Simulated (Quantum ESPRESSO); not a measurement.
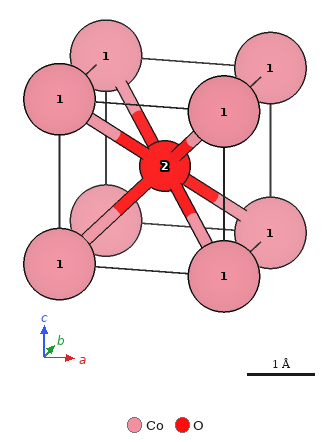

Figure 1. The structure as given in the input (ball-and-stick view of the cell of the calculation, seen slightly off an axis; atoms are numbered from 1 in the order of the input).

## Single-point calculation of CoO (part 1 of 2)

- system: CoO (2 atoms in the cell)
- method: Kohn-Sham DFT of a periodic cell, LDA, DFT+U, GBRV 1.5 LDA, spin-polarised (Quantum ESPRESSO 7.5)

The structure was built on a prototype by a generator; it need not be a known phase.

Input file:
```
&CONTROL
  calculation = 'scf'
  prefix = 'pwscf'
  outdir = './tmp'
  pseudo_dir = './pseudo'
  tprnfor = .true.
  tstress = .true.
  disk_io = 'nowf'
/
&SYSTEM
  ibrav = 0
  nat = 2
  ntyp = 2
  ecutwfc = 45
  ecutrho = 360
  nbnd = 21
  occupations = 'smearing'
  smearing = 'gaussian'
  degauss = 0.00367493
  nspin = 2
  starting_magnetization(1) = 0.1765
  starting_magnetization(2) = 0
  tot_magnetization = 3
/
&ELECTRONS
  conv_thr = 8d-08
  electron_maxstep = 120
  mixing_beta = 0.3
  mixing_ndim = 12
/
ATOMIC_SPECIES
Co    58.9332 co_lda_v1.2.uspp.F.UPF
O     15.9990 o_lda_v1.2.uspp.F.UPF
CELL_PARAMETERS angstrom
   2.5705263100    0.0000000000    0.0000000000
   0.0000000000    2.5705263100    0.0000000000
   0.0000000000    0.0000000000    2.5705263100
ATOMIC_POSITIONS crystal
Co     0.0000000000    0.0000000000    0.0000000000
O      0.5000000000    0.5000000000    0.5000000000
K_POINTS automatic
6 6 6 0 0 0
HUBBARD {atomic}
U Co-3d 6.0
```

Command:
```bash
OMP_NUM_THREADS=1 pw.x -in pw.in > pw.out
```

Log:
```
This program is part of the open-source Quantum ESPRESSO suite
     for quantum simulation of materials; please cite
         "P. Giannozzi et al., J. Phys.:Condens. Matter 21 395502 (2009);
         "P. Giannozzi et al., J. Phys.:Condens. Matter 29 465901 (2017);
         "P. Giannozzi et al., J. Chem. Phys. 152 154105 (2020);
          URL
     in publications or presentations arising from this work. More details at

     Message from routine setup:
     using ibrav=0 with symmetry is DISCOURAGED, use correct ibrav instead

     G-vector sticks info
     --------------------
     sticks:   dense  smooth     PW     G-vecs:    dense   smooth      PW
     Sum         673     341    113                13205     4697     925

     Using Slab Decomposition

     bravais-lattice index     =            0
     lattice parameter (alat)  =       4.8576  a.u.
     unit-cell volume          =     114.6206 (a.u.)^3
     number of atoms/cell      =            2
     number of atomic types    =            2
     number of electrons       =        23.00 (up:  13.00, down:  10.00)
     number of Kohn-Sham states=           21
     kinetic-energy cutoff     =      45.0000  Ry
     charge density cutoff     =     360.0000  Ry
     scf convergence threshold =      8.0E-08
     mixing beta               =       0.3000
     number of iterations used =           12  plain     mixing
     Exchange-correlation= SLA  PZ   NOGX NOGC
                           (   1   1   0   0   0   0   0)
     Hubbard projectors: atomic
     Hubbard parameters of DFT+U (Dudarev formulation) in eV:
     U(Co-3d) =  6.0000

     Internal variables: lda_plus_u =T, lda_plus_u_kind = 0

     Internal variables: orbital_resolved =F, hub_pot_fix =F, apply_U = F

     celldm(1)=   4.857591  celldm(2)=   0.000000  celldm(3)=   0.000000
     celldm(4)=   0.000000  celldm(5)=   0.000000  celldm(6)=   0.000000

     crystal axes: (cart. coord. in units of alat)
               a(1) = (   1.000000   0.000000   0.000000 )
               a(2) = (   0.000000   1.000000   0.000000 )
               a(3) = (   0.000000   0.000000   1.000000 )

     reciprocal axes: (cart. coord. in units 2 pi/alat)
               b(1) = (  1.000000  0.000000  0.000000 )
               b(2) = (  0.000000  1.000000  0.000000 )
               b(3) = (  0.000000  0.000000  1.000000 )

     PseudoPot. # 1 for Co read from file:
     co_lda_v1.2.uspp.F.UPF
     Pseudo is Ultrasoft + core correction, Zval = 17.0
     Generated by new atomic code, or converted to UPF format
     Using radial grid of  863 points,  6 beta functions with:
                l(1) =   0
                l(2) =   0
                l(3) =   1
                l(4) =   1
                l(5) =   2
                l(6) =   2
     Q(r) pseudized with  8 coefficients,  rinner =    1.200   1.200   1.200
                                                       1.200   1.200

     PseudoPot. # 2 for O  read from file:
     o_lda_v1.2.uspp.F.UPF
     Pseudo is Ultrasoft + core correction, Zval =  6.0
     Generated by new atomic code, or converted to UPF format
     Using radial grid of  737 points,  5 beta functions with:
                l(1) =   0
                l(2) =   0
                l(3) =   1
                l(4) =   1
                l(5) =   2
     Q(r) pseudized with  8 coefficients,  rinner =    0.900   0.900   0.900
                                                       0.900   0.900

     atomic species   valence    mass     pseudopotential
     Co               17.00    58.93320     Co( 1.00)
     O                 6.00    15.99900     O ( 1.00)

     Starting magnetic structure
     atomic species   magnetization
     Co              0.176
     O               0.000

     48 Sym. Ops., with inversion, found

   Cartesian axes

     site n.     atom                  positions (alat units)
         1        Co     tau(   1) = (   0.0000000   0.0000000   0.0000000  )
         2        O      tau(   2) = (   0.5000000   0.5000000   0.5000000  )

     number of k points=    20  Gaussian smearing, width (Ry)=  0.0037
                       cart. coord. in units 2pi/alat
        k(    1) = (   0.0000000   0.0000000   0.0000000), wk =   0.0046296
        k(    2) = (   0.0000000   0.0000000   0.1666667), wk =   0.0277778
        k(    3) = (   0.0000000   0.0000000   0.3333333), wk =   0.0277778
        k(    4) = (   0.0000000   0.0000000  -0.5000000), wk =   0.0138889
        k(    5) = (   0.0000000   0.1666667   0.1666667), wk =   0.0555556
        k(    6) = (   0.0000000   0.1666667   0.3333333), wk =   0.1111111
        k(    7) = (   0.0000000   0.1666667  -0.5000000), wk =   0.0555556
        k(    8) = (   0.0000000   0.3333333   0.3333333), wk =   0.0555556
        k(    9) = (   0.0000000   0.3333333  -0.5000000), wk =   0.0555556
        k(   10) = (   0.0000000  -0.5000000  -0.5000000), wk =   0.0138889
        k(   11) = (   0.1666667   0.1666667   0.1666667), wk =   0.0370370
        k(   12) = (   0.1666667   0.1666667   0.3333333), wk =   0.1111111
        k(   13) = (   0.1666667   0.1666667  -0.5000000), wk =   0.0555556
        k(   14) = (   0.1666667   0.3333333   0.3333333), wk =   0.1111111
        k(   15) = (   0.1666667   0.3333333  -0.5000000), wk =   0.1111111
        k(   16) = (   0.1666667  -0.5000000  -0.5000000), wk =   0.0277778
        k(   17) = (   0.3333333   0.3333333   0.3333333), wk =   0.0370370
        k(   18) = (   0.3333333   0.3333333  -0.5000000), wk =   0.0555556
        k(   19) = (   0.3333333  -0.5000000  -0.5000000), wk =   0.0277778
        k(   20) = (  -0.5000000  -0.5000000  -0.5000000), wk =   0.0046296

     Dense  grid:    13205 G-vectors     FFT dimensions: (  30,  30,  30)

     Smooth grid:     4697 G-vectors     FFT dimensions: (  24,  24,  24)

     Check: negative core charge=   -0.000014
     Generating pointlists ...
     new r_m :   0.3572 (alat units)  1.7353 (a.u.) for type    1
     new r_m :   0.3572 (alat units)  1.7353 (a.u.) for type    2

     Initial potential from superposition of free atoms

     starting charge      22.0000, renormalised to      23.0000

     STARTING HUBBARD OCCUPATIONS:

     =================== HUBBARD OCCUPATIONS ===================
     ------------------------ ATOM    1 ------------------------
     Tr[ns(  1)] (up, down, total) =   5.00000  2.00000  7.00000
     Atomic magnetic moment for atom   1 =   3.00000
     SPIN  1
     eigenvalues:
       1.000  1.000  1.000  1.000  1.000
     eigenvectors (columns):
       1.000  0.000  0.000  0.000  0.000
       0.000  1.000  0.000  0.000  0.000
       0.000  0.000  1.000  0.000  0.000
       0.000  0.000  0.000  1.000  0.000
       0.000  0.000  0.000  0.000  1.000
     occupation matrix ns (before diag.):
       1.000  0.000  0.000  0.000  0.000
       0.000  1.000  0.000  0.000  0.000
       0.000  0.000  1.000  0.000  0.000
       0.000  0.000  0.000  1.000  0.000
       0.000  0.000  0.000  0.000  1.000
     SPIN  2
     eigenvalues:
       0.400  0.400  0.400  0.400  0.400
     eigenvectors (columns):
       1.000  0.000  0.000  0.000  0.000
       0.000  1.000  0.000  0.000  0.000
       0.000  0.000  1.000  0.000  0.000
       0.000  0.000  0.000  1.000  0.000
       0.000  0.000  0.000  0.000  1.000
     occupation matrix ns (before diag.):
       0.400  0.000  0.000  0.000  0.000
       0.000  0.400  0.000  0.000  0.000
       0.000  0.000  0.400  0.000  0.000
       0.000  0.000  0.000  0.400  0.000
       0.000  0.000  0.000  0.000  0.400

     Number of occupied Hubbard levels =    7.0000

     Atomic wfc used for Hubbard projectors are NOT orthogonalized

     Starting wfcs are   17 randomized atomic wfcs +    4 random wfcs

     Self-consistent Calculation

     iteration #  1     ecut=    45.00 Ry     beta= 0.30
     Davidson diagonalization with overlap
     ethr =  1.00E-02,  avg # of iterations =  4.5

     =================== HUBBARD OCCUPATIONS ===================
     ------------------------ ATOM    1 ------------------------
     Tr[ns(  1)] (up, down, total) =   4.70195  1.51830  6.22026
     Atomic magnetic moment for atom   1 =   3.18365
     SPIN  1
     eigenvalues:
       0.905  0.905  0.964  0.964  0.964
     eigenvectors (columns):
       0.115  0.993 -0.000 -0.000 -0.000
       0.000  0.000  0.232 -0.736  0.636
       0.000  0.000  0.641 -0.376 -0.669
      -0.993  0.115  0.000  0.000  0.000
      -0.000 -0.000 -0.731 -0.563 -0.385
     occupation matrix ns (before diag.):
       0.905 -0.000 -0.000  0.000  0.000
      -0.000  0.964 -0.000  0.000  0.000
      -0.000 -0.000  0.964  0.000  0.000
       0.000  0.000  0.000  0.905 -0.000
       0.000  0.000  0.000 -0.000  0.964
     SPIN  2
     eigenvalues:
       0.151  0.151  0.151  0.532  0.532
     eigenvectors (columns):
      -0.000 -0.000 -0.000  0.099 -0.995
      -0.246 -0.901  0.358  0.000  0.000
      -0.662  0.426  0.617  0.000 -0.000
       0.000  0.000  0.000  0.995  0.099
       0.708  0.085  0.701 -0.000 -0.000
     occupation matrix ns (before diag.):
       0.532 -0.000  0.000 -0.000  0.000
      -0.000  0.151 -0.000  0.000  0.000
       0.000 -0.000  0.151  0.000  0.000
      -0.000  0.000  0.000  0.532 -0.000
       0.000  0.000  0.000 -0.000  0.151

     Number of occupied Hubbard levels =    6.2203

     total energy              =    -328.88740691 Ry
     estimated scf accuracy    <       4.99303534 Ry

     total magnetization       =     3.00 Bohr mag/cell
     absolute magnetization    =     3.12 Bohr mag/cell

     iteration #  2     ecut=    45.00 Ry     beta= 0.30
     Davidson diagonalization with overlap
     ethr =  1.00E-02,  avg # of iterations =  2.0

     total energy              =    -330.08932905 Ry
     estimated scf accuracy    <       1.29347551 Ry

     total magnetization       =     3.00 Bohr mag/cell
     absolute magnetization    =     3.00 Bohr mag/cell

     iteration #  3     ecut=    45.00 Ry     beta= 0.30
     Davidson diagonalization with overlap
     ethr =  5.62E-03,  avg # of iterations =  1.0

     total energy              =    -330.31684287 Ry
     estimated scf accuracy    <       0.11065200 Ry

     total magnetization       =     3.00 Bohr mag/cell
     absolute magnetization    =     3.02 Bohr mag/cell

     iteration #  4     ecut=    45.00 Ry     beta= 0.30
     Davidson diagonalization with overlap
     ethr =  4.81E-04,  avg # of iterations =  1.8

     total energy              =    -330.35446386 Ry
     estimated scf accuracy    <       0.05471579 Ry

     total magnetization       =     3.00 Bohr mag/cell
     absolute magnetization    =     3.01 Bohr mag/cell

     iteration #  5     ecut=    45.00 Ry     beta= 0.30
     Davidson diagonalization with overlap
     ethr =  2.38E-04,  avg # of iterations =  1.2

     total energy              =    -330.35720958 Ry
     estimated scf accuracy    <       0.00426466 Ry

     total magnetization       =     3.00 Bohr mag/cell
     absolute magnetization    =     3.01 Bohr mag/cell

     iteration #  6     ecut=    45.00 Ry     beta= 0.30
     Davidson diagonalization with overlap
     ethr =  1.85E-05,  avg # of iterations =  1.6

     total energy              =    -330.35730820 Ry
     estimated scf accuracy    <       0.00058030 Ry

     total magnetization       =     3.00 Bohr mag/cell
     absolute magnetization    =     3.01 Bohr mag/cell

     iteration #  7     ecut=    45.00 Ry     beta= 0.30
     Davidson diagonalization with overlap
     ethr =  2.52E-06,  avg # of iterations =  1.6

     total energy              =    -330.35735039 Ry
     estimated scf accuracy    <       0.00003514 Ry

     total magnetization       =     3.00 Bohr mag/cell
     absolute magnetization    =     3.01 Bohr mag/cell

     iteration #  8     ecut=    45.00 Ry     beta= 0.30
     Davidson diagonalization with overlap
     ethr =  1.53E-07,  avg # of iterations =  1.1

     total energy              =    -330.35735600 Ry
     estimated scf accuracy    <       0.00000881 Ry

     total magnetization       =     3.00 Bohr mag/cell
     absolute magnetization    =     3.01 Bohr mag/cell

     iteration #  9     ecut=    45.00 Ry     beta= 0.30
     Davidson diagonalization with overlap
     ethr =  3.83E-08,  avg # of iterations =  1.3

     total energy              =    -330.35735767 Ry
     estimated scf accuracy    <       0.00000061 Ry

     total magnetization       =     3.00 Bohr mag/cell
     absolute magnetization    =     3.01 Bohr mag/cell

     iteration # 10     ecut=    45.00 Ry     beta= 0.30
     Davidson diagonalization with overlap
     ethr =  2.67E-09,  avg # of iterations =  1.5

     Magnetic moment per site  (integrated on atomic sphere of radius R)
     atom   1 (R=0.357)  charge= 14.7986  magn=  2.6220
     atom   2 (R=0.357)  charge=  5.9851  magn=  0.2752

     End of self-consistent calculation
```

Cost: the LDA+U single point behind this (2 atoms in its input) needed 9 s of wall time on one thread of Arm Neoverse V2. The host was shared, so the time is rough.
